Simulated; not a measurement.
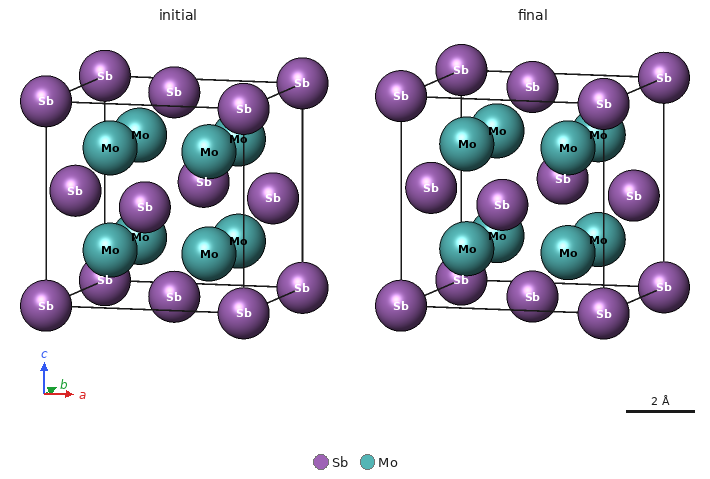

The structure of crystalline SbMo2 (built on the fluorite_225 type) (coarse preliminary run) before (left) and after (right) a relaxation, at one scale.

Style: spheres-only. Shown: the conventional cell (4 times the calculation's cell), slightly off an axis. Lengths and directions refer to the drawn axes.

Case: fluorite type (Fm-3m, No. 225).

Level of theory: DFT r2SCAN, scalar-relativistic, plane waves, PAW. (plane-wave cutoff 500 eV; k-point mesh 6 × 6 × 6; occupations gaussian; smearing width 0.1 eV; no spin polarisation; cell and atoms relaxed; force threshold 0.04 eV/Å; at most 70 steps)

> Describe what moved and what it gained.

The atoms keep their places relative to the cell (all moves are under 0.005 Å). The drawn cell changes as follows: a = b = c 6.077 → 6.230 Å (+2.5 %); the volume changes by +7.8 %. Near-neighbour distances that change, for instance: Mo–Mo 3.039 → 3.115 Å, Mo–Sb 2.632 → 2.698 Å. The space group stays Fm-3m (No. 225). The energy falls by 0.186 eV per cell of the calculation in 3 accepted moves (4 points after the start). All forces vanish by symmetry, so only the cell relaxes. The pressure goes from 14.46 to 0.18 GPa. At 1 point the geometry stayed and the basis and grid were re-selected for the new cell (energy shift of 1.6 meV per cell of the calculation at most each time).

Cost: the r2SCAN cell relaxation behind this (3 atoms in its input) took 24 s of wall time on one thread of Arm Neoverse V1, with a peak memory of 0.54 GiB. Command: `dft run input.yaml --threads 1 --pin off --max-ram 2560MiB --backend cpu --events-out ev --progress --plain --runs-dir out`. The host was shared with other jobs. The program was a development build.
